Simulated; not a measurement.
System: 1 ML Co on Mo(110), 2 substrate layers.

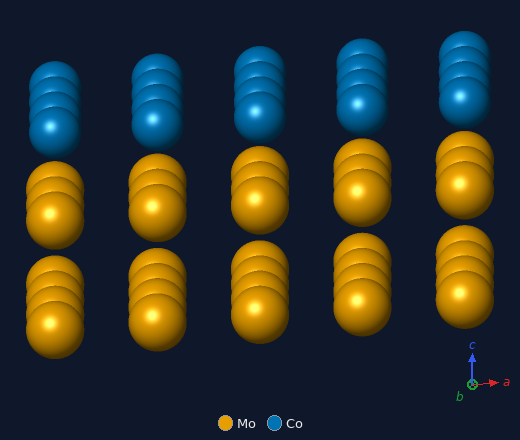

The structure (molybdenum orange, cobalt blue). 2×3×1 cells are drawn. Some periodic images of atoms are drawn too.

The cell holds 6 atoms: 4 Mo and 2 Co. Cell: a = 5.450 Å, b = 3.147 Å, c = 18.311 Å, α = 90.0°, β = 90.0°, γ = 54.7°. pseudomorphic film on a typed substrate lattice, hard-sphere layer spacings, unrelaxed, 14 A of vacuum. Vacuum lies along c.

```
Mo Co
1.0
     3.14683   -4.45029    0.00000
     3.14683    0.00000    0.00000
     0.00000    0.00000   18.31084
Mo Co
4 2
Direct
  0.00000 0.00000 0.38229
  0.50000 0.00000 0.38229
  0.00000 0.50000 0.50381
  0.50000 0.50000 0.50381
  0.00000 0.00000 0.61771
  0.50000 0.00000 0.61771
```

Computed with an electronic-structure code: PBE; plane-wave spin-polarised DFT, collinear, PAW, self-consistent single point; PAW set soft_1. Run with cutoff 420 eV, 7×14×1 k-mesh, Fermi-Dirac occupations, smearing width 0.1 eV, search for lower states off, initial order antiferro q=(1/2,1/2,0) +-, supercell matrix ([2, 0, 0], [1, 1, 0], [0, 0, 1]), start orbitals atoms, PAW set soft 1, starting moments 0 0 0 0 2 -2 μB. Functional: PBE. The program's own search for lower states was off in the run that this rests on.

**Question.** What does the calculation give for the site moment?

Opposed moments of equal size cancel, so the cell has no net moment. Symmetry leaves 3 kinds of site among the 6 atoms, and equivalent atoms carry values of equal size. Of the site moment by atom, the largest in size is 1.56 μB, on Co5.

Site moment by atom:

| atom | site moment (μB) |
| --- | --- |
| Mo1 | 0.03 |
| Mo2 | -0.03 |
| Mo3 | 0.02 |
| Mo4 | -0.02 |
| Co5 | 1.56 |
| Co6 | -1.56 |

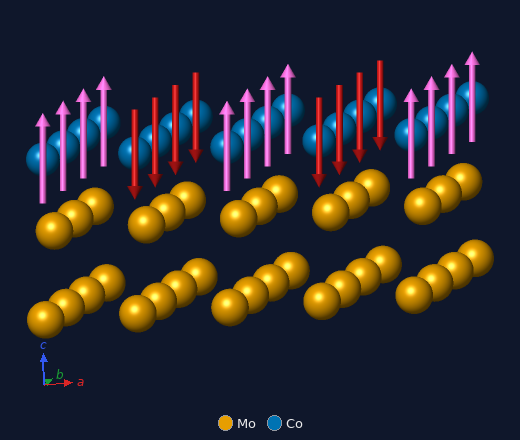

Site moment as arrows, the longest 1.56 μB. Up and down stand for the sign. Arrows give size and sign along the axis of quantisation, drawn up and down the page. The two directions have two colours. 2×3×1 cells are drawn.

[Logs and program files are shortened in this print: banners, set-up blocks, solver, clock and traceback lines can be left out without a mark of their own.]

Measured cost: 22 s on 4 threads of Arm Neoverse V1, shared host (SCF, PBE, spin-polarised, CoMo2, 6 atoms, k-mesh 7×14×1, cutoff 420 eV).

[Logs are printed without paths, hosts, clocks, repeated set-up lines and the standing remarks that a program may print on its own settings, such as how far it seeks lower states.]

[Hosts, paths, dates, database ids (printed as entryN), source tags and the programs' standing remarks are cut or masked in the printed files.]

[Where a cell is said to come from a database of computed structures, the database is the Materials Project.]
